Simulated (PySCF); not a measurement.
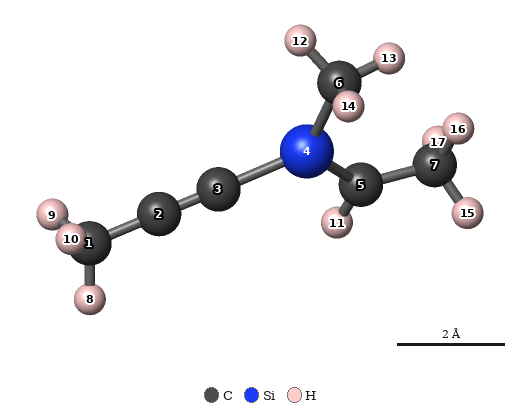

**Figure 1.** The starting structure (ball-and-stick view, seen at a tilt; atoms are numbered from 1 in the order of the input). Bond lengths as drawn: C–C 1.21 to 1.47 Å, C–H 1.08 to 1.10 Å and C–Si 1.81 to 1.88 Å.

## Geometry relaxation, with input and output: C₆H₁₀Si (charge +1)

- system: C₆H₁₀Si, charge +1, multiplicity 2
- method: PBE0-D3(BJ)/def2-SVP geometry optimisation, gas phase (PySCF 2.14.0)

**Input file**
```
{"job": {"xc": "PBE0", "basis": "def2-SVP", "d3": "d3bj", "grid": 1, "kind": "geom"}, "charge": 1, "multiplicity": 2}
C      4.123654    -0.521081    -0.150440
C      2.723372    -0.328164     0.037023
C      1.531163    -0.158789     0.187560
Si    -0.246226     0.074528     0.450889
C     -1.105233     1.098861    -0.802416
C     -1.118692    -0.689542     1.926198
C     -2.518713     1.485245    -0.790593
H      4.569210     0.377603    -0.577058
H      4.295158    -1.356929    -0.829348
H      4.601717    -0.739932     0.804319
H     -0.530121     1.464982    -1.645871
H     -0.866611    -1.745201     2.023657
H     -2.202512    -0.613869     1.846085
H     -0.821182    -0.200728     2.853296
H     -2.607982     2.574274    -0.867707
H     -3.066930     1.138509     0.080821
H     -3.013041     1.115427    -1.696365
```

The first line tells a small driver script what to run in PySCF; the rest is the geometry in Å.

Machine: 1 CPU thread, shared host.

Launched with:
```bash
OMP_NUM_THREADS=1 python <driver script> task.json out
```

**Log**
```
step   0  E = -523.14360980  max force = 0.052008
step   1  E = -523.14548548  max force = 0.010916
step   2  E = -523.14709467  max force = 0.005031
step   3  E = -523.14747401  max force = 0.003240
step   4  E = -523.14769940  max force = 0.002088
step   5  E = -523.14787470  max force = 0.000830
step   6  E = -523.14795761  max force = 0.000637
step   7  E = -523.14798609  max force = 0.000391
step   8  E = -523.14799138  max force = 0.000157
optimisation converged
```

**Trajectory as extended XYZ (Å, eV, eV/Å), 9 frames, from step=0 to step=8**
```
17
Properties=species:S:1:pos:R:3:forces:R:3 step=0 energy=-14235.46271
C     4.1236   -0.5211   -0.1504   -0.0133   0.0660   0.0892
C     2.7234   -0.3282    0.0370    0.7700  -0.1206  -0.1369
C     1.5312   -0.1588    0.1876   -2.6744   0.3054   0.4430
Si   -0.2462    0.0745    0.4509    0.7586  -0.0868  -0.1256
C    -1.1052    1.0989   -0.8024    0.0542  -0.5068   0.7739
C    -1.1187   -0.6895    1.9262    0.2399   0.3808  -0.8430
C    -2.5187    1.4852   -0.7906    0.1724  -0.1181   0.1074
H     4.5692    0.3776   -0.5771    0.2255   0.2794  -0.1793
H     4.2952   -1.3569   -0.8294    0.1114  -0.3010  -0.2589
H     4.6017   -0.7399    0.8043    0.2369  -0.1009   0.3046
H    -0.5301    1.4650   -1.6459    0.4570   0.0740  -0.3054
H    -0.8666   -1.7452    2.0237    0.2474  -0.3911  -0.0623
H    -2.2025   -0.6139    1.8461   -0.3622   0.1161  -0.1441
H    -0.8212   -0.2007    2.8533    0.2574   0.2810   0.3321
H    -2.6080    2.5743   -0.8677   -0.0250   0.3801   0.0188
H    -3.0669    1.1385    0.0808   -0.2844  -0.0932   0.2955
H    -3.0130    1.1154   -1.6964   -0.1717  -0.1642  -0.3088
17
Properties=species:S:1:pos:R:3:forces:R:3 step=1 energy=-14235.51375
C     4.1022   -0.7297    0.1481    0.0904   0.0269  -0.0993
C     2.6916   -0.5125    0.2982   -0.0726  -0.0994   0.1719
C     1.4846   -0.3441    0.4493   -0.1394   0.3731  -0.4998
Si   -0.2195    0.1116    0.3850   -0.2830  -0.2962   0.5613
C    -0.9485    1.1448   -0.9061    0.3293  -0.0229  -0.1081
C    -1.3179   -0.5021    1.7326    0.1139  -0.0297  -0.0631
C    -2.3622    1.5544   -0.9450   -0.0527   0.0215  -0.0087
H     4.5747    0.1657   -0.2882    0.0270  -0.0369   0.0156
H     4.2795   -1.5771   -0.5359   -0.0056   0.0144   0.0151
H     4.5825   -0.9571    1.1119   -0.0408   0.0034   0.0327
H    -0.3001    1.4901   -1.7246   -0.0515  -0.0007   0.0325
H    -1.1341   -1.5799    1.8787    0.0039   0.0218   0.0294
H    -2.3874   -0.3440    1.5401    0.0118   0.0283  -0.0338
H    -1.0530   -0.0009    2.6804    0.0160  -0.0150  -0.0103
H    -2.4361    2.6562   -1.0185    0.0182  -0.0099   0.0031
H    -2.9603    1.2154   -0.0879    0.0105   0.0204  -0.0434
H    -2.8365    1.1841   -1.8753    0.0249   0.0009   0.0049
17
Properties=species:S:1:pos:R:3:forces:R:3 step=2 energy=-14235.55754
C     4.0634   -0.6839    0.0928    0.0467   0.0450  -0.0813
C     2.6523   -0.4891    0.2763   -0.0445  -0.1042   0.1659
C     1.4468   -0.3414    0.4582    0.0199   0.1772  -0.2587
Si   -0.2648    0.0663    0.4691   -0.1551  -0.0864   0.1811
C    -0.9065    1.1064   -0.8614    0.0187  -0.0117   0.0055
C    -1.3562   -0.5500    1.8156    0.1013  -0.0230  -0.0322
C    -2.2969    1.5729   -0.9951   -0.0246   0.0125  -0.0084
H     4.5161    0.2188   -0.3483    0.0217  -0.0186   0.0113
H     4.2386   -1.5244   -0.5997   -0.0051  -0.0033   0.0154
H     4.5643   -0.9084    1.0470   -0.0314  -0.0054   0.0177
H    -0.2059    1.4191   -1.6478    0.0311  -0.0260   0.0364
H    -1.1718   -1.6273    1.9622    0.0024   0.0080   0.0090
H    -2.4255   -0.3907    1.6231   -0.0013   0.0381  -0.0481
H    -1.0891   -0.0493    2.7629    0.0110   0.0007  -0.0119
H    -2.3180    2.6753   -1.0879    0.0048  -0.0036   0.0002
H    -2.9626    1.2735   -0.1751   -0.0067  -0.0033  -0.0012
H    -2.7248    1.2073   -1.9491    0.0112   0.0040  -0.0004
17
Properties=species:S:1:pos:R:3:forces:R:3 step=3 energy=-14235.56786
C     4.0541   -0.6799    0.0859    0.0098   0.0275  -0.0302
C     2.6420   -0.4762    0.2611   -0.0097  -0.0799   0.1169
C     1.4366   -0.3217    0.4359    0.0329   0.1148  -0.1666
Si   -0.2799    0.0598    0.4882   -0.0172  -0.0206   0.0319
C    -0.9153    1.1012   -0.8403   -0.0598   0.0449  -0.0447
C    -1.3457   -0.5666    1.8392    0.0121  -0.0434   0.0357
C    -2.2965    1.5829   -1.0166   -0.0002  -0.0249   0.0284
H     4.5240    0.2160   -0.3500   -0.0021  -0.0025   0.0069
H     4.2283   -1.5240   -0.6019   -0.0043  -0.0103   0.0109
H     4.5380   -0.9082    1.0480   -0.0025  -0.0101   0.0043
H    -0.1922    1.4072   -1.6081    0.0409  -0.0113   0.0068
H    -1.1580   -1.6436    1.9816   -0.0122   0.0036   0.0086
H    -2.4155   -0.4036    1.6493    0.0021   0.0153  -0.0125
H    -1.0704   -0.0658    2.7837   -0.0036   0.0004   0.0009
H    -2.3021    2.6853   -1.1097    0.0050  -0.0003   0.0031
H    -2.9920    1.2902   -0.2190    0.0014  -0.0053   0.0013
H    -2.6961    1.2224   -1.9845    0.0073   0.0021  -0.0016
17
Properties=species:S:1:pos:R:3:forces:R:3 step=4 energy=-14235.57399
C     4.0555   -0.6946    0.1015   -0.0170   0.0067   0.0105
C     2.6433   -0.4635    0.2447    0.0201  -0.0613   0.0763
C     1.4376   -0.2860    0.3903    0.0177   0.0610  -0.0776
Si   -0.2826    0.0747    0.4738    0.1074  -0.0002  -0.0442
C    -0.9272    1.1181   -0.8476   -0.0818   0.0033   0.0274
C    -1.3239   -0.5656    1.8348   -0.0314  -0.0197   0.0379
C    -2.3153    1.5796   -1.0170    0.0235   0.0012  -0.0270
H     4.5574    0.1876   -0.3254   -0.0108   0.0094  -0.0012
H     4.2277   -1.5475   -0.5756   -0.0009  -0.0088   0.0021
H     4.5068   -0.9294    1.0781    0.0138  -0.0066  -0.0079
H    -0.1991    1.4346   -1.6070   -0.0100   0.0061  -0.0047
H    -1.1358   -1.6427    1.9738   -0.0120  -0.0005  -0.0063
H    -2.3943   -0.3978    1.6506   -0.0011  -0.0084   0.0178
H    -1.0405   -0.0656    2.7772   -0.0065   0.0045   0.0016
H    -2.3370    2.6828   -1.0952   -0.0097   0.0073   0.0009
H    -3.0064    1.2645   -0.2240    0.0077  -0.0018  -0.0011
H    -2.7067    1.2258   -1.9905   -0.0092   0.0077  -0.0046
17
Properties=species:S:1:pos:R:3:forces:R:3 step=5 energy=-14235.57876
C     4.0634   -0.7244    0.1364   -0.0355  -0.0150   0.0330
C     2.6540   -0.4533    0.2318    0.0385  -0.0415   0.0384
C     1.4496   -0.2397    0.3300   -0.0248   0.0427  -0.0325
Si   -0.2740    0.0990    0.4437    0.0300   0.0137  -0.0335
C    -0.9667    1.1434   -0.8549    0.0293  -0.0074   0.0023
C    -1.2759   -0.5666    1.8250   -0.0332   0.0190   0.0056
C    -2.3601    1.5859   -1.0264    0.0137  -0.0273   0.0185
H     4.6056    0.1389   -0.2787   -0.0094   0.0150  -0.0082
H     4.2318   -1.5891   -0.5265    0.0033  -0.0007  -0.0080
H     4.4732   -0.9662    1.1297    0.0185   0.0029  -0.0129
H    -0.2435    1.4807   -1.6101   -0.0130   0.0161  -0.0261
H    -1.0805   -1.6430    1.9547   -0.0031  -0.0076  -0.0147
H    -2.3504   -0.4014    1.6619   -0.0048  -0.0190   0.0262
H    -0.9778   -0.0686    2.7639   -0.0014   0.0033   0.0020
H    -2.3994    2.6900   -1.0858   -0.0004   0.0039   0.0054
H    -3.0501    1.2458   -0.2433   -0.0055  -0.0001   0.0040
H    -2.7396    1.2435   -2.0086   -0.0022   0.0022   0.0006
17
Properties=species:S:1:pos:R:3:forces:R:3 step=6 energy=-14235.58102
C     4.0682   -0.7424    0.1600   -0.0178  -0.0084   0.0139
C     2.6614   -0.4533    0.2321    0.0107  -0.0310   0.0298
C     1.4587   -0.2196    0.3032    0.0020   0.0240  -0.0154
Si   -0.2645    0.1174    0.4167    0.0197  -0.0025  -0.0027
C    -0.9747    1.1600   -0.8733    0.0327  -0.0244   0.0212
C    -1.2588   -0.5543    1.8028   -0.0271   0.0267  -0.0094
C    -2.3786    1.5784   -1.0142    0.0036   0.0038  -0.0141
H     4.6245    0.1138   -0.2516   -0.0025   0.0063  -0.0067
H     4.2360   -1.6116   -0.4975    0.0024   0.0046  -0.0070
H     4.4635   -0.9848    1.1589    0.0081   0.0050  -0.0058
H    -0.2678    1.5126   -1.6373   -0.0279   0.0114  -0.0156
H    -1.0608   -1.6309    1.9270    0.0033  -0.0060  -0.0100
H    -2.3352   -0.3921    1.6499    0.0000  -0.0141   0.0171
H    -0.9553   -0.0582    2.7410    0.0029  -0.0026   0.0007
H    -2.4390    2.6823   -1.0602   -0.0033   0.0030   0.0031
H    -3.0473    1.2178   -0.2219   -0.0031   0.0009   0.0007
H    -2.7709    1.2403   -1.9928   -0.0036   0.0032   0.0002
17
Properties=species:S:1:pos:R:3:forces:R:3 step=7 energy=-14235.58180
C     4.0708   -0.7512    0.1731    0.0018   0.0007  -0.0027
C     2.6653   -0.4568    0.2379   -0.0082  -0.0166   0.0173
C     1.4638   -0.2127    0.2948    0.0045   0.0154  -0.0082
Si   -0.2594    0.1254    0.4041   -0.0044  -0.0034   0.0099
C    -0.9790    1.1657   -0.8825    0.0201  -0.0129   0.0055
C    -1.2519   -0.5485    1.7915   -0.0091   0.0137  -0.0085
C    -2.3866    1.5768   -1.0097   -0.0055   0.0058  -0.0061
H     4.6290    0.1038   -0.2394    0.0004  -0.0003  -0.0022
H     4.2392   -1.6211   -0.4834    0.0006   0.0033  -0.0024
H     4.4648   -0.9919    1.1727    0.0000   0.0026   0.0003
H    -0.2841    1.5248   -1.6544   -0.0111   0.0005  -0.0042
H    -1.0507   -1.6252    1.9105    0.0043  -0.0027  -0.0025
H    -2.3299   -0.3904    1.6465    0.0016  -0.0027   0.0021
H    -0.9447   -0.0552    2.7300    0.0042  -0.0058   0.0008
H    -2.4538    2.6807   -1.0505    0.0007   0.0002   0.0022
H    -3.0466    1.2101   -0.2127   -0.0011   0.0006  -0.0015
H    -2.7868    1.2409   -1.9859    0.0011   0.0015   0.0002
17
Properties=species:S:1:pos:R:3:forces:R:3 step=8 energy=-14235.58194
C     4.0706   -0.7519    0.1761    0.0042   0.0023  -0.0042
C     2.6649   -0.4585    0.2418   -0.0045  -0.0073   0.0060
C     1.4639   -0.2116    0.2953    0.0025   0.0081  -0.0009
Si   -0.2594    0.1260    0.4032   -0.0072   0.0003   0.0060
C    -0.9792    1.1648   -0.8843    0.0038  -0.0032  -0.0027
C    -1.2519   -0.5483    1.7902   -0.0011   0.0035  -0.0026
C    -2.3865    1.5778   -1.0105   -0.0042   0.0021  -0.0004
H     4.6269    0.1036   -0.2380    0.0000  -0.0009   0.0001
H     4.2392   -1.6215   -0.4808    0.0000   0.0009   0.0001
H     4.4667   -0.9913    1.1751   -0.0010   0.0007   0.0009
H    -0.2867    1.5231   -1.6586   -0.0003  -0.0032  -0.0007
H    -1.0494   -1.6253    1.9065    0.0014  -0.0009  -0.0009
H    -2.3302   -0.3912    1.6477    0.0008   0.0014  -0.0016
H    -0.9428   -0.0575    2.7294    0.0025  -0.0045   0.0005
H    -2.4520    2.6818   -1.0508    0.0012   0.0001   0.0014
H    -3.0467    1.2122   -0.2131    0.0002  -0.0004  -0.0010
H    -2.7879    1.2428   -1.9865    0.0017   0.0013  -0.0003
```

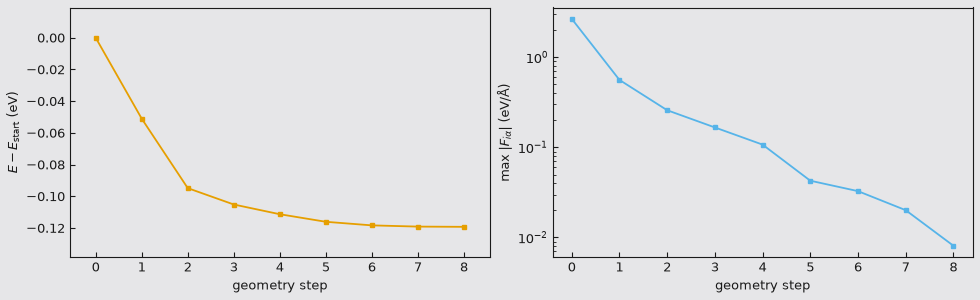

**Figure 2.** Progress of the relaxation, step by step (steps are counted from 0).

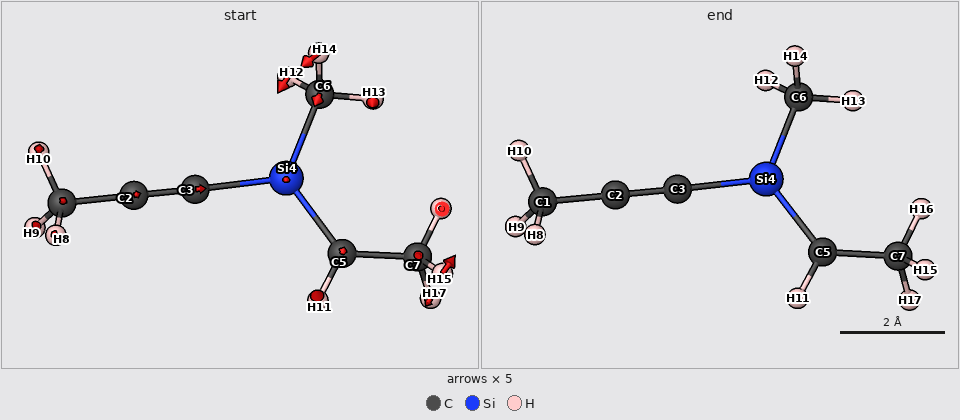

**Figure 3.** Before (left) and after (right) the relaxation, at one scale (ball-and-stick view, seen at a tilt). The red arrows give the displacements, magnified 5 times. After 8 geometry steps the energy has fallen by 0.119 eV. Largest force component: 2.7 eV/Å at the start, 0.0081 eV/Å at the end. The largest move after the best rigid fit is that of H16, 0.12 Å. By element the largest moves are H 0.12 Å, C 0.07 Å, Si 0.03 Å. Distances before and after: C3–Si4 1.812 → 1.759 Å, Si4–C6 1.877 → 1.834 Å, Si4–C5 1.832 → 1.804 Å, C5–H11 1.085 → 1.099 Å. Among the angles that change: Si4–C5–H11 118.2° → 116.1°. (Atoms are counted from 1 in the order of the input.)

**Key numbers**

| quantity | value |
| --- | --- |
| outcome | converged |
| total energy | −523.147991 hartree |
| ⟨S²⟩ | 0.755 |
| point group | C1 |
| wall time | 2.1 min |
| peak memory | 0.66 GiB |

Hardware used: one thread of Arm Neoverse V2. The machine was shared with other jobs.
